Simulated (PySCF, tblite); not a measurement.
# C5H12BNSi: geometry, infrared bands and NMR shifts

Aim: predict the infrared bands and NMR shifts of C5H12BNSi (`BN1CC/C(=C/C)[SiH2]1`).

The runs use tblite 0.8.0 and PySCF 2.14.0, with density-fitted response routines of our own; the level of theory stands in each step. All values are computed, except where a source is named. Atoms are numbered from 0 throughout.

## (1) Starting geometry

20 atoms, charge 0, multiplicity 1; geometry from: force field or distance geometry start.

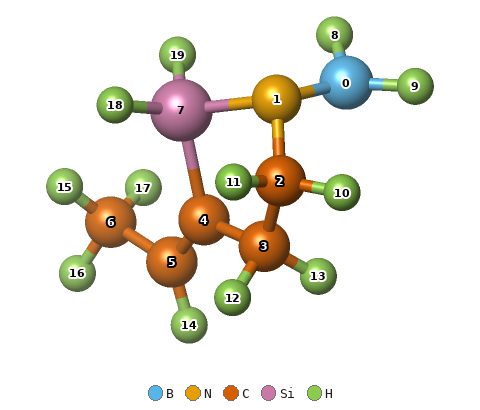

The starting geometry (boron blue, nitrogen amber, carbon orange, silicon pink, hydrogen green), atoms numbered; sticks join atoms by distance.

## (2) Geometry optimisation with GFN2-xTB

Job settings and geometry (Å):

```
{"job": {"kind": "relax", "xc": "GFN2-xTB", "basis": "xTB"}, "charge": 0, "multiplicity": 1}
B     -2.058900     1.463900     0.455500
N     -1.711600     0.687800    -0.798000
C     -1.795500    -0.741000    -0.617400
C     -0.772200    -1.271400     0.269700
C      0.490500    -0.506100     0.146100
C      1.654600    -0.703700     0.746500
C      2.812600     0.202500     0.459800
Si     0.080100     0.830300    -1.093000
H     -1.571700     2.529700     0.597200
H     -3.150500     1.315400     0.919300
H     -2.815700    -1.052500    -0.229800
H     -1.698700    -1.190200    -1.627200
H     -0.521000    -2.308500    -0.099000
H     -1.039600    -1.413500     1.339000
H      1.793300    -1.503100     1.457600
H      2.932100     0.413100    -0.595000
H      3.727600    -0.349800     0.779500
H      2.752000     1.102700     1.095800
H      0.297600     0.375900    -2.457100
H      0.590000     2.129100    -0.752700
```

The run is started by

```
> OMP_NUM_THREADS=1 python probes_run.py task.json out
```

This one command runs all jobs of the session in turn.

The log of the run:

```text
step      E/eV     max force
  0    -617.47912    3.869
  1    -618.01146    2.278
  2    -618.20709    1.459
  3    -618.35094    0.906
  4    -618.41991    0.740
  5    -618.45101    0.491
  6    -618.47634    0.455
  7    -618.51408    0.502
  8    -618.53680    0.529
  9    -618.56638    0.500
 10    -618.58790    0.368
 11    -618.60463    0.315
 12    -618.61584    0.284
 13    -618.62647    0.228
 14    -618.63597    0.216
 15    -618.64451    0.235
 16    -618.65381    0.254
 17    -618.66341    0.206
 18    -618.67140    0.185
 19    -618.67773    0.184
 20    -618.68380    0.206
 21    -618.69116    0.188
 22    -618.70060    0.237
 23    -618.71070    0.247
 24    -618.72030    0.233
 25    -618.72983    0.250
 26    -618.73801    0.216
 27    -618.74438    0.196
 28    -618.74977    0.197
 29    -618.75468    0.184
 30    -618.76001    0.173
 31    -618.76674    0.209
 32    -618.77497    0.245
 33    -618.78324    0.193
 34    -618.78971    0.257
 35    -618.79470    0.175
 36    -618.79926    0.157
 37    -618.80628    0.157
 38    -618.81180    0.203
 39    -618.81806    0.233
 40    -618.82321    0.190
 41    -618.82940    0.201
 42    -618.83651    0.187
 43    -618.84304    0.171
 44    -618.84721    0.132
 45    -618.84982    0.111
 46    -618.85206    0.142
 47    -618.85424    0.136
 48    -618.85652    0.108
 49    -618.85954    0.105
 50    -618.86189    0.111
 51    -618.86528    0.129
 52    -618.86799    0.146
 53    -618.87082    0.147
 54    -618.87428    0.151
 55    -618.87964    0.177
 56    -618.88690    0.181
 57    -618.89365    0.176
 58    -618.89840    0.203
 59    -618.89566    0.294
 60    -618.90475    0.180
 61    -618.90732    0.121
 62    -618.91158    0.079
 63    -618.91311    0.128
 64    -618.91533    0.155
 65    -618.91832    0.140
 66    -618.92213    0.117
 67    -618.92472    0.109
 68    -618.92687    0.126
 69    -618.92901    0.145
 70    -618.93181    0.126
 71    -618.93447    0.118
 72    -618.93658    0.128
 73    -618.93889    0.135
 74    -618.94176    0.106
 75    -618.94449    0.111
 76    -618.94706    0.119
 77    -618.94942    0.097
 78    -618.95147    0.108
 79    -618.95180    0.231
 80    -618.95442    0.106
 81    -618.95568    0.079
 82    -618.95780    0.084
 83    -618.95894    0.081
 84    -618.96018    0.067
 85    -618.96121    0.070
 86    -618.96245    0.079
 87    -618.96384    0.103
 88    -618.96480    0.114
 89    -618.96627    0.211
 90    -618.96826    0.146
 91    -618.97155    0.110
 92    -618.97557    0.120
 93    -618.97901    0.118
 94    -618.98184    0.133
 95    -618.98351    0.111
 96    -618.98451    0.112
 97    -618.98574    0.086
 98    -618.98701    0.070
 99    -618.98807    0.056
100    -618.98846    0.045
101    -618.98916    0.053
102    -618.98977    0.055
103    -618.99038    0.057
104    -618.99097    0.052
105    -618.99160    0.056
106    -618.99223    0.060
107    -618.99285    0.054
108    -618.99346    0.059
109    -618.99409    0.063
110    -618.99476    0.093
111    -618.99541    0.065
112    -618.99598    0.049
113    -618.99642    0.044
114    -618.99672    0.039
115    -618.99690    0.026
116    -618.99702    0.027
117    -618.99711    0.024
118    -618.99722    0.023
119    -618.99734    0.023
120    -618.99747    0.019
121    -618.99758    0.017
122    -618.99766    0.018
123    -618.99773    0.018
124    -618.99778    0.017
125    -618.99781    0.016
126    -618.99785    0.013
127    -618.99788    0.012
128    -618.99791    0.011
129    -618.99793    0.012
130    -618.99795    0.011
131    -618.99797    0.011
132    -618.99799    0.011
133    -618.99802    0.013
134    -618.99805    0.012
135    -618.99808    0.012
136    -618.99810    0.012
137    -618.99812    0.012
138    -618.99814    0.010
139    -618.99816    0.010
140    -618.99818    0.011
141    -618.99819    0.010
142    -618.99820    0.008
```

Step by step: (not every step is listed)

| step | energy from step 0 (eV) | largest force (eV/Å) |
| --- | --- | --- |
| 0 | 0.0000 | 3.8687 |
| 1 | -0.5323 | 2.2775 |
| 2 | -0.7280 | 1.4590 |
| 3 | -0.8718 | 0.9056 |
| 4 | -0.9408 | 0.7402 |
| 5 | -0.9719 | 0.4911 |
| 6 | -0.9972 | 0.4550 |
| 7 | -1.0350 | 0.5017 |
| 8 | -1.0577 | 0.5294 |
| 20 | -1.2047 | 0.2063 |
| 32 | -1.2959 | 0.2447 |
| 44 | -1.3681 | 0.1316 |
| 56 | -1.4078 | 0.1807 |
| 68 | -1.4478 | 0.1262 |
| 80 | -1.4753 | 0.1056 |
| 92 | -1.4964 | 0.1202 |
| 104 | -1.5118 | 0.0525 |
| 116 | -1.5179 | 0.0273 |
| 128 | -1.5188 | 0.0115 |
| 137 | -1.5190 | 0.0119 |
| 138 | -1.5190 | 0.0105 |
| 139 | -1.5190 | 0.0102 |
| 140 | -1.5191 | 0.0108 |
| 141 | -1.5191 | 0.0102 |
| 142 | -1.5191 | 0.0077 |

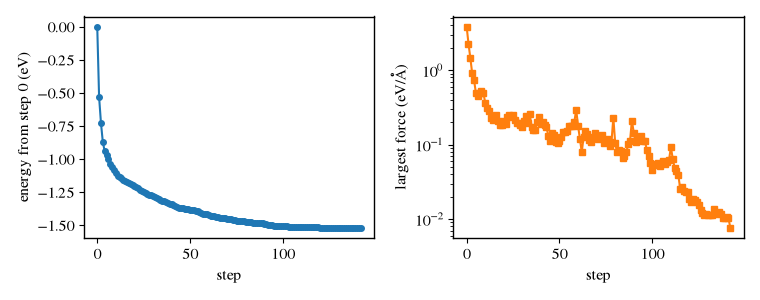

Energy and force, step by step.

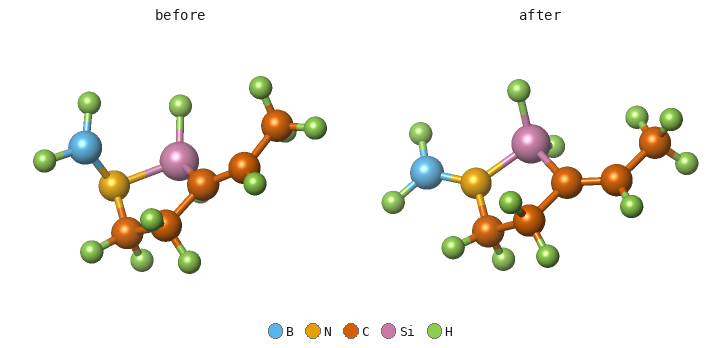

Before and after, at one scale.

Distances of close pairs at the start and the end, largest changes first:

| bond | before (Å) | after (Å) | change (Å) |
| --- | --- | --- | --- |
| B0–N1 | 1.515 | 1.389 | -0.126 |
| C2–C3 | 1.454 | 1.529 | +0.074 |
| N1–Si7 | 1.821 | 1.752 | -0.069 |
| C2–H10 | 1.135 | 1.092 | -0.043 |
| C3–H12 | 1.129 | 1.091 | -0.038 |
| Si7–H19 | 1.436 | 1.464 | +0.028 |
| C6–H16 | 1.116 | 1.090 | -0.025 |
| C3–C4 | 1.482 | 1.506 | +0.024 |

The final coordinates are the input of the step that follows.

## (3) Harmonic vibrations with GFN2-xTB

Job settings and geometry (Å):

```
{"job": {"kind": "ir", "xc": "GFN2-xTB", "basis": "xTB"}, "charge": 0, "multiplicity": 1}
B     -2.726594     1.518901    -0.592755
N     -1.617844     0.702889    -0.407683
C     -1.732134    -0.740414    -0.237820
C     -0.617335    -1.223175     0.690080
C      0.626834    -0.452569     0.334095
C      1.855505    -0.922704     0.501472
C      3.105958    -0.179374     0.177081
Si     0.063565     1.195486    -0.378121
H     -2.547425     2.665428    -0.752167
H     -3.806792     1.059693    -0.579264
H     -2.718525    -0.991905     0.156613
H     -1.624868    -1.226525    -1.215667
H     -0.475209    -2.302276     0.610645
H     -0.888477    -0.989955     1.724171
H      2.007310    -1.919266     0.905739
H      2.877681     0.811810    -0.204833
H      3.685623    -0.724730    -0.567863
H      3.727184    -0.082438     1.067455
H      0.554594     1.461402    -1.736985
H      0.245803     2.350398     0.502772
```

The log of the run:

```text
mode    cm-1     km/mol
  1      52.3      0.80
  2     116.5      1.38
  3     139.8      1.15
  4     170.8      0.09
  5     239.6      1.32
  6     267.8      1.15
  7     319.0      1.76
  8     321.8      0.82
  9     367.2      7.82
 10     436.0      1.65
 11     494.1      4.04
 12     514.1     57.46
 13     556.8     59.29
 14     578.5     15.53
 15     626.8      7.61
 16     669.0     35.35
 17     720.5    361.97
 18     784.0    214.67
 19     821.2     15.89
 20     849.3     10.42
 21     850.9    148.19
 22     887.7     10.43
 23     983.1     11.72
 24    1021.7      3.73
 25    1025.3      0.75
 26    1041.8      6.39
 27    1113.2     47.65
 28    1120.8     43.39
 29    1152.0      4.32
 30    1160.4     22.11
 31    1182.5     32.40
 32    1212.4     11.92
 33    1285.7      3.70
 34    1319.0      3.19
 35    1324.1      4.72
 36    1399.4    261.44
 37    1400.4     74.32
 38    1465.2      1.66
 39    1477.6      2.68
 40    1481.8      8.39
 41    1492.9      0.13
 42    1719.4     34.00
 43    2209.4    378.17
 44    2257.9    255.35
 45    2593.6    213.13
 46    2628.7    197.87
 47    2895.5     49.11
 48    2941.5     49.91
 49    2971.3     33.60
 50    2978.6     55.71
 51    2992.3     25.94
 52    3004.3     41.44
 53    3009.2     55.60
 54    3051.3     54.24
```

Which atoms move in the most intense modes:

| cm⁻¹ | km/mol | atoms |
| --- | --- | --- |
| 720 | 362.0 | Si7 32 %, H18 24 %, H19 20 % |
| 784 | 214.7 | H18 45 %, H19 43 % |
| 851 | 148.2 | H8 34 %, H9 32 %, B0 24 % |
| 1399 | 261.4 | N1 36 %, B0 30 % |
| 2209 | 378.2 | H18 93 % |
| 2258 | 255.3 | H19 93 % |
| 2594 | 213.1 | H9 81 %, H8 14 % |
| 2629 | 197.9 | H8 79 %, H9 11 %, B0 10 % |

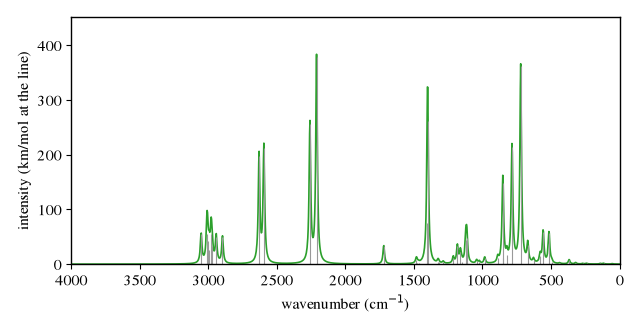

The infrared spectrum from these modes, unscaled. Lines are broadened to a width of 14 cm⁻¹ (Lorentzian).

## (4) Nuclear shieldings: PBE0/pcSseg-1

Settings changed since step 3:

```diff
@@ -1,2 +1,2 @@
-{"job": {"kind": "ir", "xc": "GFN2-xTB", "basis": "xTB"}, "charge": 0, "multiplicity": 1}
+{"job": {"kind": "nmr", "xc": "PBE0", "basis": "pcSseg-1"}, "charge": 0, "multiplicity": 1}
 B     -2.726594     1.518901    -0.592755
```

Level: GIAO PBE0/pcSseg-1 NMR shielding, non-relativistic, gas phase.

The log of the run:

```text
coarse grid: 16648 points
cycle   1  E = -566.2651626923  dE =  8.972e-01  |g| = 4.459e-01  |ddm| = 3.971e+00
cycle   2  E = -566.2539225166  dE =  1.124e-02  |g| = 5.115e-01  |ddm| = 9.025e-01
cycle   3  E = -566.3169702322  dE = -6.305e-02  |g| = 1.026e-01  |ddm| = 5.316e-01
cycle   4  E = -566.3190500329  dE = -2.080e-03  |g| = 3.537e-02  |ddm| = 1.032e-01
cycle   5  E = -566.3193287526  dE = -2.787e-04  |g| = 1.173e-02  |ddm| = 4.009e-02
cycle   6  E = -566.3193629189  dE = -3.417e-05  |g| = 3.629e-03  |ddm| = 1.272e-02
cycle   7  E = -566.3193657828  dE = -2.864e-06  |g| = 9.403e-04  |ddm| = 3.534e-03
final grid: 154632 points
cycle   8  E = -566.3645764079  dE = -4.139e-05  |g| = 8.401e-03  |ddm| = 3.338e-02
cycle   9  E = -566.3645660616  dE =  1.035e-05  |g| = 1.065e-02  |ddm| = 1.840e-02
cycle  10  E = -566.3645946258  dE = -2.856e-05  |g| = 1.871e-03  |ddm| = 1.084e-02
cycle  11  E = -566.3645954390  dE = -8.132e-07  |g| = 3.118e-04  |ddm| = 1.637e-03
cycle  12  E = -566.3645954609  dE = -2.186e-08  |g| = 1.112e-04  |ddm| = 3.744e-04
cycle  13  E = -566.3645954638  dE = -2.909e-09  |g| = 3.835e-05  |ddm| = 1.102e-04
cycle  14  E = -566.3645954641  dE = -3.149e-10  |g| = 9.987e-06  |ddm| = 4.119e-05
converged SCF energy = -566.3645954641

GIAO shielding tensors (ppm)
atom      isotropic    diamagn.    paramagn.     s11        s22        s33       span
  0 B       57.915     194.380    -136.465     21.311     37.479    114.954     93.643
  1 N      120.803     326.754    -205.951    -11.852    151.756    222.503    234.354
  2 C      127.214     245.463    -118.250     91.918    128.007    161.716     69.798
  3 C      144.972     246.688    -101.716    123.785    150.047    161.083     37.299
  4 C       41.639     264.530    -222.891    -53.553     50.607    127.862    181.416
  5 C       40.686     253.188    -212.501    -76.559     48.701    149.917    226.476
  6 C      160.740     249.577     -88.837    148.398    149.988    183.835     35.437
  7 Si     381.890     882.504    -500.614    336.895    363.114    445.660    108.765
  8 H       26.619      30.159      -3.540     24.112     25.963     29.783      5.671
  9 H       26.345      29.836      -3.491     23.575     26.391     29.069      5.495
 10 H       27.986      30.287      -2.300     23.668     27.341     32.950      9.281
 11 H       28.068      30.426      -2.358     23.417     27.257     33.530     10.113
 12 H       29.290      31.331      -2.041     25.303     28.337     34.230      8.927
 13 H       28.977      30.670      -1.693     24.702     28.057     34.172      9.470
 14 H       25.065      32.476      -7.411     23.034     23.353     28.809      5.775
 15 H       30.237      31.432      -1.195     26.113     31.165     33.431      7.318
 16 H       29.514      28.162       1.352     26.056     27.140     35.344      9.288
 17 H       29.560      27.851       1.709     26.102     27.126     35.452      9.349
 18 H       26.386      30.549      -4.163     22.810     25.186     31.162      8.352
 19 H       26.425      30.723      -4.298     22.919     25.080     31.276      8.357
```

It took 61 s on 1 thread of Arm Neoverse N1, shared host; peak memory 0.92 GiB.

The references, computed at this level on geometries of the same kind, shield at (ppm): ¹H TMS 31.72, ¹³C TMS 186.9, ²⁹Si TMS 349.2, ¹⁵N NH3 267.7, ¹¹B BF3·OEt2 100.1. Their shielding less the atom's gives the shift. The references are single molecules in the gas phase, so shifts against H2O, NH3, PH3, H3PO4 or CFCl3 are not on the usual liquid scales and can be off by tens of ppm. Atoms listed in one row are averaged.

| atoms | environment | σ (ppm) | δ (ppm) | δ scaled to CDCl3 |
| --- | --- | --- | --- | --- |
| C5 | alkene CH | 40.7 | 146.2 | 140.8 |
| C4 | fully substituted alkene carbon | 41.6 | 145.3 | 139.9 |
| C2 | sp3 CH2 bonded to N | 127.2 | 59.7 | 56.4 |
| C3 | allylic sp3 CH2 | 145.0 | 42.0 | 39.0 |
| C6 | allylic methyl carbon | 160.7 | 26.2 | 23.6 |
| H14 | hydrogen on an alkene CH | 25.07 | 6.65 | 6.38 |
| H18, H19 | hydrogen on a silicon bonded to C, N, in a 5-membered ring | 26.41 | 5.31 | – |
| H8, H9 | hydrogen on a boron bonded to N | 26.48 | 5.23 | – |
| H10, H11 | hydrogen on an sp3 CH2 bonded to N | 28.03 | 3.69 | 3.58 |
| H12, H13 | hydrogen on an allylic sp3 CH2 | 29.13 | 2.58 | 2.54 |
| H15, H16, H17 | hydrogen on an allylic methyl carbon | 29.77 | 1.95 | 1.94 |
| B0 | boron bonded to N, 2 H | 57.9 | 42.2 | – |
| N1 | nitrogen bonded to C, B, Si, in a 5-membered ring | 120.8 | 146.9 | – |
| Si7 | silicon bonded to C, N, 2 H, in a 5-membered ring | 381.9 | -32.7 | – |

The scaled column applies a straight-line fit of computed shieldings to shifts measured in CDCl3 (root-mean-square error 0.16 ppm for H, 1.9 ppm for C).

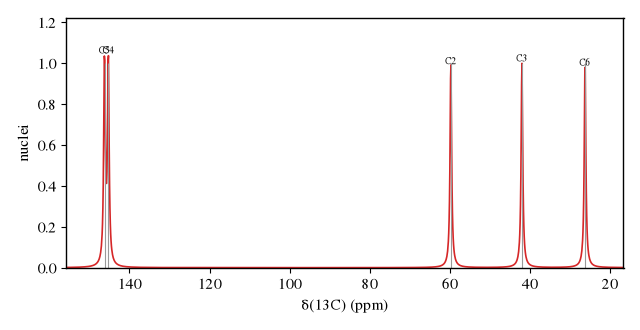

¹³C lines at the computed shifts, without couplings. Lines are broadened to a width of 0.48 ppm (Lorentzian).

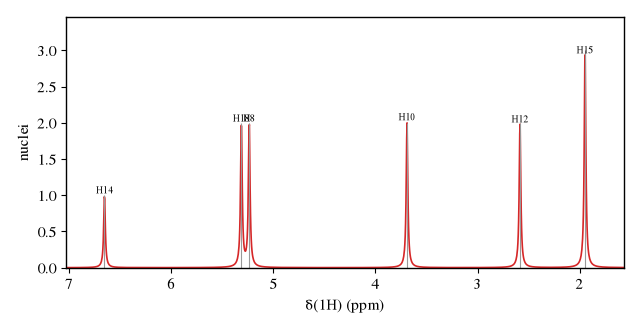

¹H lines at the computed shifts, without couplings. Lines are broadened to a width of 0.02 ppm (Lorentzian).

Charges from the same density, by scheme (e):

| atoms | Mulliken | IAO | Hirshfeld | ESP fit |
| --- | --- | --- | --- | --- |
| B0 | 0.18 | -0.03 | 0.09 | 0.09 |
| N1 | -0.75 | -0.47 | -0.19 | -0.15 |
| C2 | 0.04 | -0.14 | -0.02 | 0.00 |
| C3 | -0.14 | -0.26 | -0.07 | -0.24 |
| C4 | -0.52 | -0.29 | -0.10 | -0.25 |
| C5 | -0.13 | -0.12 | -0.04 | 0.02 |
| C6 | -0.22 | -0.42 | -0.11 | -0.44 |
| Si7 | 0.81 | 0.86 | 0.38 | 0.52 |

IAO charges:

B0 -0.03; N1 -0.47; C2 -0.14; C3 -0.26; C4 -0.29; C5 -0.12; C6 -0.42; Si7 0.86; H8 -0.01; H9 -0.01; H10 0.15; H11 0.13; H12 0.14; H13 0.15; H14 0.13; H15 0.14; H16 0.15; H17 0.15; H18 -0.13; H19 -0.12

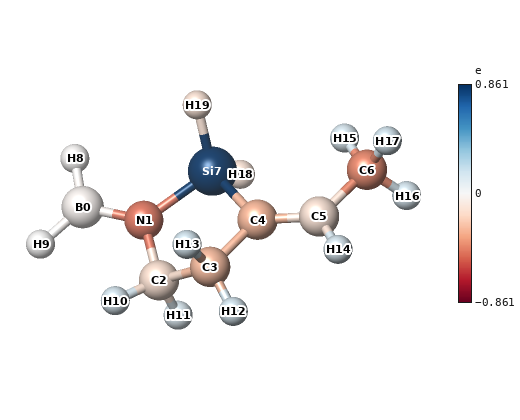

IAO charges, as colours on the atoms.

Mayer bond orders: B0–N1 1.32, N1–C2 0.90, C2–C3 1.03, C3–C4 1.02, C4–C5 1.90, C5–C6 1.08, C4–Si7 0.85, Si7–N1 0.87.

Ring of atoms N1, C2, C3, C4, Si7: NICS(0) -2.4, NICS(1) -2.5, NICS(1)zz -1.4 ppm (means of both faces).

## (5) Summary of results

```
                                                              quantity                                   value
                             strongest single infrared mode (GFN2-xTB)                   2209 cm⁻¹, 378 km/mol
                                          zero-point energy (GFN2-xTB)                           99.6 kcal/mol
                                ¹³C shifts against TMS (PBE0/pcSseg-1)      146.2, 145.3, 59.7, 42.0, 26.2 ppm
¹H shifts against TMS (PBE0/pcSseg-1, means over atoms taken as alike)  6.65, 5.31, 5.23, 3.69, 2.58, 1.95 ppm
                           ¹¹B shifts against BF3·OEt2 (PBE0/pcSseg-1)                                42.2 ppm
                                ¹⁵N shifts against NH3 (PBE0/pcSseg-1)                               146.9 ppm
                               ²⁹Si shifts against TMS (PBE0/pcSseg-1)                               -32.7 ppm
```

What this shows: Relaxing lowered the energy by 1.519 eV in 142 steps; the close pair that moved most is B0–N1, from 1.515 to 1.389 Å. All 54 modes are real, so the xTB geometry is a minimum. The strongest single mode, at 2209 cm⁻¹, moves mainly H18. GFN2-xTB is a fitted tight-binding method: band positions and strengths are rough. Its intensities can rank the bands wrongly. The most deshielded hydrogen is H14 (hydrogen on an alkene CH), at 6.65 ppm: attached to an sp2 carbon and in the plane of the double bond.
